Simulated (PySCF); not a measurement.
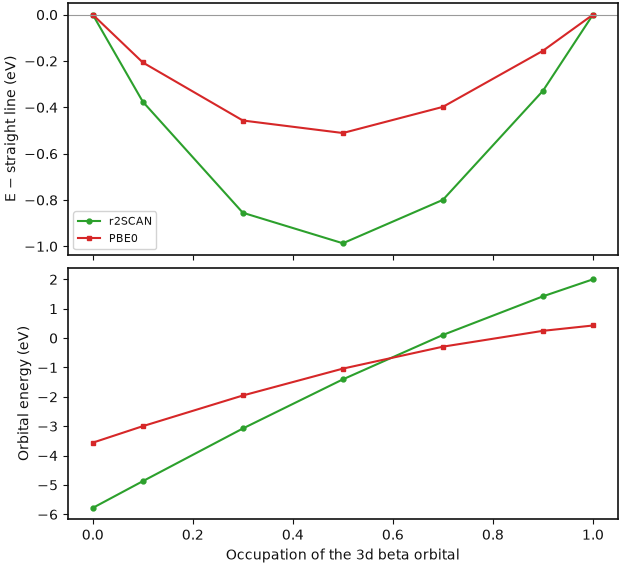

One 3d beta orbital of Co⁻ ([Ar] 3d⁸ 4s²) is emptied in steps. The plot gives the energy less the straight line between the integer ends; the lower panel gives the orbital energy. PySCF, aug-pcseg-2, non-relativistic, unrestricted single determinants, no spin-orbit coupling.

Describe the curvature of each method.

r2SCAN: convex (delocalisation error), largest departure −0.99 eV, removal energy 1.571 eV, orbital energy from 2.00 eV when full to −5.78 eV when empty; PBE0: convex (delocalisation error), largest departure −0.51 eV, removal energy 1.214 eV, orbital energy from 0.429 eV when full to −3.56 eV when empty. The measured removal energy is 0.6623 eV. The exact energy is a straight line between whole electron numbers.

Timing: of two timed runs behind this, the shorter needed 14 s of wall time and the longer 36 s, on one thread of Arm Neoverse V2. The hosts were shared with other jobs.
